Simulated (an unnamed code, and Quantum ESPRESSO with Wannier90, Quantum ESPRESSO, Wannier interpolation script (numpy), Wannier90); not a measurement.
# free-standing square Ru monolayer, spacing 2.904 A: Hall conductivities by two programs

The same cell of free-standing square Ru monolayer, spacing 2.904 A goes through two programs. Which numbers are robust?

Program: unnamed code, and Quantum ESPRESSO with Wannier90. Level of theory: PBEsol, plane waves, spinors with spin–orbit coupling; Wannier interpolation. Results are calculated unless marked as measured.

## Step 1: The starting structure

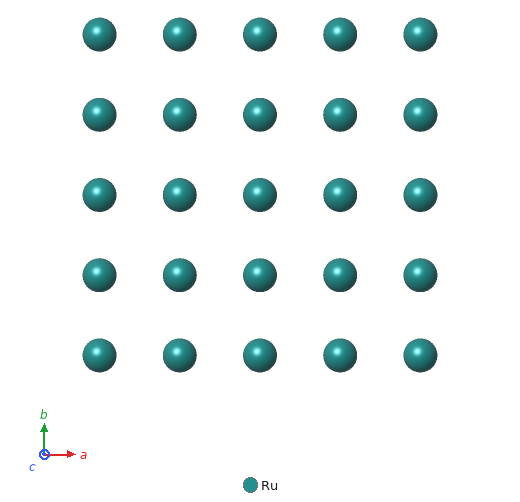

The starting structure, seen from above (ruthenium teal). 4×4×1 cells are drawn. Some periodic images of atoms are drawn too.

The cell holds 1 atom: 1 Ru. Its edges and angles: a = 2.904 Å, b = 2.904 Å, c = 14.000 Å, α = 90.0°, β = 90.0°, γ = 90.0°. model lattice. Vacuum lies along c.

 

## Step 2: The state with spin–orbit coupling, the unnamed code

Anomalous and spin Hall currents need spin–orbit coupling here, so the states are spinors from the start. The run fixes the density and the energy scale for the windows of the Wannier step. With the coupling on, the direction of the moments lowers the symmetry and decides which components may be finite. A path through the zone is solved too, as a test for the model.

Starting order: parallel moments, majority spin along (0.00, 0.00, 1.00).

input.yaml reads:

```yaml
crystal:
  lattice:
    - [2.904, 0.0, 0.0]
    - [0.0, 2.904, 0.0]
    - [0.0, 0.0, 14.0]
  atoms:
    - { symbol: Ru, position: [0.0, 0.0, 0.5], spin: 1.5, spin_axis: [0.0, 0.0, 1.0] }
kpoints:
  mp_grid: { grid: [7, 7, 1] }
  band_path:
    path: [[0.0, 0.0, 0.0], [0.0, 0.5, 0.0], [0.5, 0.5, 0.0], [0.0, 0.0, 0.0]]
    npoints: 15
scf:
  occupations: { method: fermi_dirac, width: 0.05 }
  n_extra_bands: 12
  max_iter: 120
hamiltonian:
  xc: pbesol
  pseudopotentials: { kind: nc_fr }
magnetization:
  noncollinear: true
  spin_orbit: true
basis:
  ecutwfc: 910.0
output:
  write_bands: true
  eigenvalues: true
checkpoint:
  write: ck
```

Started as:

```bash
$ dft run input.yaml --threads 2 --pin off --max-ram 6144MiB --backend cpu --events-out ev --progress --plain --runs-dir out
```

Numbers of over 12 decimals in the logs are rounded to 6 here.

The program printed:

```text
Warning: basis.ecutwfc = 910 eV is below the records' recommended 1142.878222 eV, and the density's cutoff is lower with it unless basis.ecutrho_ratio is high enough to keep the records' density cutoff: compare with a run at a higher cutoff
scf.n_extra_bands = 12 over 16 filled bands (N_el = 16.0): the run solves 28 bands
Engine: dft, aarch64-unknown-linux-gnu
Pseudopotentials: kind: nc_fr
[...]
k-point 0: bands = [... 12 lower, -3.5006, -2.3104, -2.1084, -1.5380, -1.3606, -0.4237, -0.2594, -0.2001, ... 8 higher]
  k-point 1: bands = [... 12 lower, -3.2066, -2.7569, -2.1625, -1.6063, -1.4072, -1.1107, -0.3017, 0.2080, ... 8 higher]
  k-point 2: bands = [... 12 lower, -2.7028, -2.1211, -2.0980, -1.9697, -1.9603, -1.0474, -0.3521, -0.2250, ... 8 higher]
  k-point 9: bands = [... 12 lower, -2.7991, -1.9929, -1.8723, -0.6545, -0.3233, 0.6551, 2.9606, 3.6282, ... 8 higher]
[key lines of the parts left out:]
SCF converged after 12 iterations
Magnetization: |M| = 2.6225 μB,  M = (-0.0000, -0.0000, +2.6225) μB
Free energy (F): -2744.601520 eV
Fermi energy:    -1.425085 eV
```

The job ended after 34 s (2 threads of Arm Neoverse V2, shared host; peak memory 0.8 GiB).

This step gave:

* Fermi energy: -1.425 eV
* magnetization: 2.622 μB

The run ends ferromagnetic, in the typed pattern.

The cutoff lies under the one recommended for these potentials, to save time; total energies need not be converged at it.

## Step 3: The Wannier set

The dense sums are done on a tight-binding model made from this coarse mesh. The frozen window covers the Fermi energy, where the model has to be best; the outer window reaches high to give the trial orbitals states to project on.

Trial orbitals: Ru 5s, Ru 5p and Ru 4d (18 spinor functions). The windows are counted from the Fermi energy of the run before: outer to 38.0 eV above it, frozen to 3.0 eV.

input.yaml, the sections that differ from step 2:

```yaml
kpoints:
  mp_grid: { grid: [7, 7, 1] }
checkpoint:
  read: ck
  post_process_only: true
output:
  wannier:
    kmesh: [5, 5, 1]
    projections:
      - { species: Ru, l: s, shell: 5 }
      - { species: Ru, l: p, shell: 5 }
      - { species: Ru, l: d, shell: 4 }
    seedname: w
    disentanglement: { window: [-5.6, 36.57], frozen_window: [-5.6, 1.57] }
# crystal, scf, hamiltonian, magnetization, basis: as in step 2
```

The program printed:

```text
[...]
Ru: the file doesn't list 5p, so it is added from the neutral free atom
[...]
Crystal: 1 atoms, lattice volume = 118.065 Å³
Basis set: ecut = 910 eV, 7317 PW (Γ)
Bands: 28, of which v1, the nominal top of the filled ones, is band 16 counted from 1 (15 counted from 0)
Symmetry: 8 space group operations + 8 with time reversal
[...]
k-points: 10 of 49 (time reversal used)
[...]
--- Band table (eV; the first three rows and the last of 10) ---
  k-point 0: bands = [... 12 lower, -3.5006, -2.3104, -2.1084, -1.5380, -1.3606, -0.4237, -0.2594, -0.2001, ... 8 higher]
  k-point 1: bands = [... 12 lower, -3.2066, -2.7569, -2.1625, -1.6063, -1.4072, -1.1107, -0.3017, 0.2080, ... 8 higher]
  k-point 2: bands = [... 12 lower, -2.7028, -2.1211, -2.0980, -1.9697, -1.9603, -1.0474, -0.3521, -0.2250, ... 8 higher]
  k-point 9: bands = [... 12 lower, -2.7991, -1.9929, -1.8723, -0.6545, -0.3233, 0.6551, 2.9606, 3.6282, ... 8 higher]
[key lines of the parts left out:]
Magnetization: |M| = 2.6225 μB,  M = (+0.0000, -0.0000, +2.6225) μB
Free energy (F): -2744.601520 eV
Fermi energy:    -1.425085 eV
```

Run time: 4.3 min. Hardware: 2 threads; peak memory 1.9 GiB; 8.4 min of CPU time.

The run wrote the overlaps, projections and energies for the next step.

## Step 4: Interpolation on dense meshes

The Berry curvature peaks sharply where spin–orbit coupling splits states near the Fermi energy, so the sum is repeated on finer meshes, and a temperature smooths the occupation step.

A script picks the subspace from the projections, lowers the spread by a short descent, and takes spin and orbital operators from the orthonormalised projections. Pairs of states closer than 0.02 eV are damped in the spin and orbital sums (the key broadening serves the optics alone). Meshes are rounded to multiples of the Wannier mesh, and the results are averaged over the point group, which imposes its zeros and equalities. The tops of the windows are set anew from the energies on the Wannier mesh. The key l_leaves_out drops the listed p shells from the orbital operator. The cell holds 14.0 Å along the normal, vacuum included. Logs give S/cm of that cell; tables and results give the sheet's conductance, and components with a current or field along the normal have no meaning. The axis is that of the majority spin, which the programs print as a positive magnetization.

berry.in reads:

```
seed = w
model = projections
fermi_energy = -1.42508
temperature = 300
threads = 2
electrons = 8
moments = -0.000 0.000 2.016
meshes = 55 55 1  120 120 1  180 180 1
reduce_mesh = true
outer_window = -5.6 36.55
frozen_window = -5.6 1.57
subspace_iterations = 15
spread_steps = 150
start = atomic
l_leaves_out = 2  # p shells of the metals
broadening = 0.05
plane = -0.5 -0.5 -0.0  1 0 0  0 1 0
plane_points = 61
node_window = 0.2
node_mesh = 14
tight_binding_limit = true
bands_file = bands.tsv
path = 0 0 0  0 0.5 0  0.5 0.5 0  0 0 0
check_window = 1.5
```

Started as:

```bash
$ python berry.py berry.in
```

The program printed:

```text
Wannier interpolation of Berry-phase quantities

 bands 141, functions 18, k-points 25 (5 5 1), neighbours 6
 states in the outer window: 112 to 132; frozen: 10 to 14
 subspace: Omega_I = 16.8357 A^2 after 15 iterations; least singular value of the projections 8.44e-02; spread descent 150 steps; share on the trial orbitals 0.9397
 total spread 24.1519 A^2
   n      centre (A)                     spread (A^2)
   1    0.0092    0.0771    5.9542     1.6384
   2    0.0221    0.0099    5.9540     1.4249
   3    0.0091    0.0763    8.0459     1.6385
   4    0.0221    0.0099    8.0464     1.4285
   5   -0.0304    0.0001    6.9948     2.1651
   6   -0.0756    0.0001    6.9999     2.2443
[...]
sums are averaged over 16 operations of the point group (8 with time reversal)
 Fermi level of the model for 8 electrons at 300 K: -1.4336 eV (-9 meV from the typed one)

 bands on the path within 1.5 eV of the Fermi level: miss against the run's own, r.m.s. 16.8 meV, largest 119 meV (602 levels)
 model ready after 3 s

 anomalous Hall conductivity at the Fermi level (S/cm)
   mesh            T = 0: yz          zx          xy    |  T: yz          zx          xy       seconds   points summed
   55   55    1          0.0         0.0       -77.7  |         0.0         0.0       -95.3       0.7      3025
  120  120    1          0.0         0.0       -73.5  |         0.0         0.0      -101.2       0.5      2275
  180  180    1          0.0         0.0       -77.3  |         0.0         0.0       -99.8       1.1      4750
 mesh 55 55 1: spin Hall z:xy x:yz y:zx      -1.5       0.8      11.3; orbital     473.9    -280.1     -69.4; Nernst   0.000   0.000  -0.323
 mesh 120 120 1: spin Hall z:xy x:yz y:zx      -2.7       0.8      11.3; orbital     475.2    -279.9     -69.5; Nernst   0.000   0.000  -0.207
 mesh 180 180 1: spin Hall z:xy x:yz y:zx      -2.6       0.8      11.3; orbital     474.8    -280.0     -69.5; Nernst   0.000   0.000  -0.160
 without the off-diagonal position elements, mesh 120 120 1, at T:         0.0         0.0       -94.6
 largest part removed by the averaging on the shifted mesh 55 55 1 (noise of model and mesh): ahc 0, shc 3, ohc 10

 at the Fermi level, T = 300 K: states below 8.000, density of states 2.109 /eV a cell
 anomalous Nernst conductivity yz zx xy (A/(m K)):     0.000     0.000    -0.160
 plasma energies xx yy zz (eV):    3.917    3.917    0.000
 spin moment of the model (muB):    0.000    0.000    2.563
 orbital moment about the atoms (muB):   0.0000   0.0000   0.2030
 spin Hall conductivity ((hbar/e) S/cm); rows current, columns field
   x         0.0        0.0        0.0
             0.0        0.0        0.8
             0.0      -11.3        0.0
   y         0.0        0.0       -0.8
             0.0        0.0        0.0
            11.3        0.0        0.0
   z         0.0       -2.6        0.0
             2.6        0.0        0.0
             0.0        0.0        0.0
 orbital (atom-centred) Hall conductivity ((hbar/e) S/cm); rows current, columns field
   x         0.0        0.0        0.0
             0.0        0.0     -280.0
             0.0       69.5        0.0
   y         0.0        0.0      280.0
             0.0        0.0        0.0
           -69.5        0.0        0.0
   z         0.0      474.8        0.0
          -474.8        0.0        0.0
             0.0        0.0        0.0
[...]
curvature map on 61 x 61 points: largest |Omega| x y z (A^2)        0.7        0.7        6.8

 touching points of neighbouring bands within 0.2 eV: 0 found (0 s; the search isn't exhaustive)
    k (fractional)              lower band  E-EF (eV)  Chern number

 done after 7 s
```

Run time: 7.3 s. Hardware: 2 threads; peak memory 0.27 GiB.

The model follows the run's bands within 1.5 eV of the Fermi energy to 17 meV r.m.s. and 119 meV at worst, inside the 50 and 400 meV that were set as limits.

On the meshes from coarse to fine the Hall conductance at 300 K reads -0.344, -0.366 and -0.361 e²/h. The last step changes it by about 1 %, so at the Fermi energy the sum has settled for this model.

On the meshes from coarse to fine the spin Hall component z:xy at 300 K reads -0.005, -0.010 and -0.009 (hbar/e) e²/h. The value is small.

T = 300 K, mesh [180, 180, 1]. Anomalous Hall conductivity, xy against shift of the Fermi energy, zero at the neutral filling:

```
shift of the Fermi energy (eV)  anomalous Hall conductivity, xy (e²/h)
                          -1.4                                  0.0800
                          -1.2                                  -0.972
                          -1.0                                   -1.85
                          -0.8                                   -3.49
                          -0.6                                   -2.71
                          -0.4                                   -1.79
                          -0.2                                   -1.02
                           0.0                                  -0.361
                           0.2                                  -0.033
                           0.4                                   0.237
                           0.6                                    1.17
                           0.8                                    1.50
                           1.0                                   0.948
                           1.2                                   0.239
                           1.4                                  0.0830
```

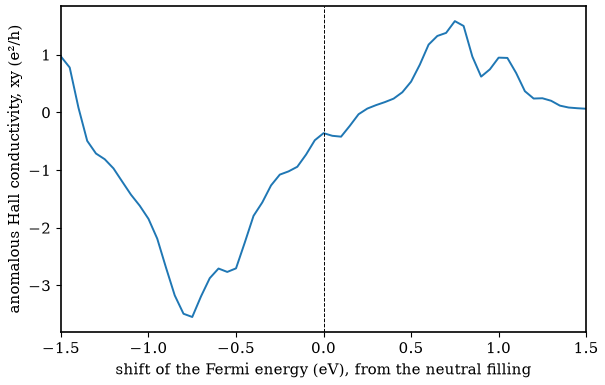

Anomalous Hall conductivity, xy against shift of the Fermi energy.

T = 300 K, mesh [180, 180, 1]. Spin Hall conductivity, z:xy against shift of the Fermi energy, zero at the neutral filling:

```
shift of the Fermi energy (eV)  spin Hall conductivity, z:xy ((hbar/e) e²/h)
                          -1.4                                        -0.417
                          -1.2                                        -0.109
                          -1.0                                         0.263
                          -0.8                                         0.332
                          -0.6                                        -0.643
                          -0.4                                        -0.402
                          -0.2                                         -0.16
                           0.0                                      -0.00900
                           0.2                                        -0.098
                           0.4                                          0.12
                           0.6                                         0.578
                           0.8                                         0.752
                           1.0                                         0.441
                           1.2                                       0.01000
                           1.4                                        0.0870
```

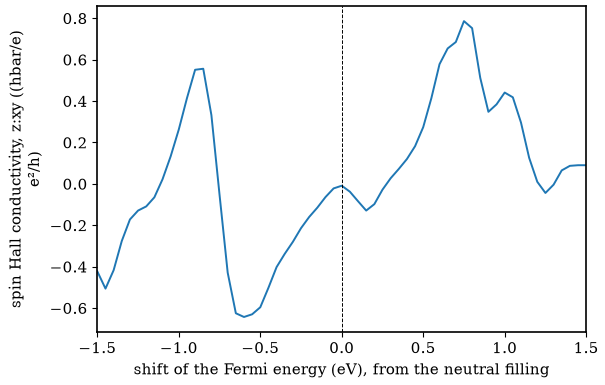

Spin Hall conductivity, z:xy against shift of the Fermi energy.

## Step 5: SCF on spinors, Quantum ESPRESSO

The second program starts from the same cell and the same pattern of moments (typed as fractions of the valence charge, somewhat larger).

Starting order: parallel moments, majority spin along (0.00, 0.00, 1.00).

scf.in reads:

```
&control
  calculation = 'scf', prefix = 'w', outdir = './tmp', pseudo_dir = './pseudo'
/
&system
  ibrav = 0, nat = 1, ntyp = 1
  ecutwfc = 71
  occupations = 'smearing', smearing = 'fd', degauss = 0.003675
  nbnd = 29
  noncolin = .true., lspinorb = .true.
  starting_magnetization(1) = 0.141, angle1(1) = 0.0000, angle2(1) = 0.0000
/
&electrons
  conv_thr = 1e-09, mixing_beta = 0.4, mixing_mode = 'plain', electron_maxstep = 100
/
CELL_PARAMETERS angstrom
 2.90400000 0.00000000 0.00000000
 0.00000000 2.90400000 0.00000000
 0.00000000 0.00000000 14.00000000
ATOMIC_SPECIES
 Ru 1.0 Ru.upf
ATOMIC_POSITIONS crystal
 Ru 0.00000000 0.00000000 0.50000000
K_POINTS automatic
 7 7 1 0 0 0
```

Started as:

```bash
$ OMP_NUM_THREADS=1 mpirun -n 2 pw.x -nk 2 -in scf.in > scf.out
```

The program printed:

```text
[excerpt: banner, timings and solver notes left out]
Program PWSCF v.7.5 starts
     bravais-lattice index     =            0
     lattice parameter (alat)  =       5.4878  a.u.
     unit-cell volume          =     796.7423 (a.u.)^3
     number of atoms/cell      =            1
     number of atomic types    =            1
     number of electrons       =        16.00
     number of Kohn-Sham states=           29
[...]
Called by *egterg:
     Called by h_psi:
     General routines
     Parallel routines
=------------------------------------------------------------------------------=
   JOB DONE.
=------------------------------------------------------------------------------=
=------------------------------------------------------------------------------=
   JOB DONE.
=------------------------------------------------------------------------------=
[key lines of the parts left out:]
total magnetization       =    -0.00     0.00     2.63 Bohr mag/cell
!    total energy              =    -201.72671869 Ry
the Fermi energy is    -1.4265 ev
convergence has been achieved in  12 iterations
```

Numbers from this step:

- Fermi energy: -1.427 eV
- magnetization: 0, 0, 2.63 μB
- absolute magnetization: 2.65 μB

The run ends ferromagnetic, in the typed pattern.

## Step 6: Non-self-consistent run

This interface needs every point of a uniform mesh, without symmetry, and many empty states for the outer window.

nscf.in reads:

```
&control
  calculation = 'nscf', prefix = 'w', outdir = './tmp', pseudo_dir = './pseudo', verbosity = 'low'
/
&system
  ibrav = 0, nat = 1, ntyp = 1
  ecutwfc = 71
  occupations = 'smearing', smearing = 'fd', degauss = 0.003675
  nbnd = 89
  noncolin = .true., lspinorb = .true.
  starting_magnetization(1) = 0.141, angle1(1) = 0.0000, angle2(1) = 0.0000
  nosym = .true., noinv = .true.
/
&electrons
  conv_thr = 1e-09, mixing_beta = 0.4, mixing_mode = 'plain', electron_maxstep = 100, diago_full_acc = .true.
/
CELL_PARAMETERS angstrom
 2.90400000 0.00000000 0.00000000
 0.00000000 2.90400000 0.00000000
 0.00000000 0.00000000 14.00000000
ATOMIC_SPECIES
 Ru 1.0 Ru.upf
ATOMIC_POSITIONS crystal
 Ru 0.00000000 0.00000000 0.50000000
K_POINTS crystal
25
 0.0000000000 0.0000000000 0.0000000000 0.04000000
 0.0000000000 0.2000000000 0.0000000000 0.04000000
 0.0000000000 0.4000000000 0.0000000000 0.04000000
 ... (the rest of the uniform mesh)
```

Started as:

```bash
$ OMP_NUM_THREADS=1 mpirun -n 2 pw.x -nk 2 -in nscf.in > nscf.out
```

The program printed:

```text
[excerpt: banner, timings and solver notes left out]
[banner, memory and clock lines left out]
     bravais-lattice index     =            0
     lattice parameter (alat)  =       5.4878  a.u.
     unit-cell volume          =     796.7423 (a.u.)^3
     number of atoms/cell      =            1
     number of atomic types    =            1
     number of electrons       =        16.00
     number of Kohn-Sham states=           89
     kinetic-energy cutoff     =      71.0000  Ry
     charge density cutoff     =     284.0000  Ry
[...]
19.1427  19.6174  19.6677  19.7326  19.8411  19.8764  19.9310  20.0456
    20.5789  20.9413  21.0060  21.4959  21.7744  22.0044  22.0823  22.3385
    22.7343  22.8651  23.7930  24.1927  24.2244  24.6137  25.1408  25.2309
    25.3822  25.4293  25.6791  25.6919  25.9465  26.2329  26.4276  26.4605
    26.5265
     the Fermi energy is    -1.3935 ev
     (compare with:    -1.4265 eV, computed in scf)
     XML data file, pseudopotentials, collected wavefunctions
```

## Step 7: Overlaps, projections and spin matrices

Overlaps between neighbouring points give spreads and the position operator; the spin matrices serve the spin current.

pw2wan.in reads:

```
&inputpp
  outdir = './tmp', prefix = 'w', seedname = 'w'
  write_mmn = .true., write_amn = .true., write_spn = .true., spn_formatted = .true.
/
```

Started as:

```bash
$ OMP_NUM_THREADS=1 mpirun -n 2 pw2wannier90.x -in pw2wan.in > pw2wannier90.out
```

The program printed:

```text
[excerpt: banner, timings and solver notes left out]
[banner, memory and clock lines left out]
     Reading nscf_save data
     ./tmp/w.save/
     IMPORTANT: XC functional enforced from input :
     Exchange-correlation= PBESOL
                           (   1   4  10   8   0   0   0)
     Any further DFT definition will be discarded
     Please, verify this is what you really want
     Reading collected, re-writing distributed wavefunctions
      Spin CASE ( non-collinear )
  Wannier mode is: standalone
  -----------------
  *** Reading nnkp
  -----------------
[...]
0.000000    0.000000    2.410468  1  1  1    1.000000
[... cut ...]
  *** Compute  A projections
  Number of local k points =       25
  AMN calculated
  ---------------
  *** Compute  M
  ---------------
  Number of local k points =       25
  MMN calculated
  ------------------
  *** Compute  Spin
  ------------------
  Number of local k points =       25
  SPIN calculated
  *** Orbital terms are not computed
  *** SHC terms are not computed
  ----------------
  *** Write bands
  ----------------
  *** Plot info is not printed
  *** Parity info is not printed
  ------------
  *** Stop pp
  ------------
     Internal routines:
     Internal routines:
```

[end of part 1 of 2]

[Logs and program files are shortened in this print: banners, set-up blocks, solver, clock and traceback lines can be left out without a mark of their own.]

[Logs are printed without paths, hosts, clocks, repeated set-up lines and the standing remarks that a program may print on its own settings, such as how far it seeks lower states.]

[Hosts, paths, dates, database ids (printed as entryN), source tags and the programs' standing remarks are cut or masked in the printed files.]

[Where a cell is said to come from a database of computed structures, the database is the Materials Project.]

[Lattice constants of own cells that a recipe calls measured were typed without a cited source.]
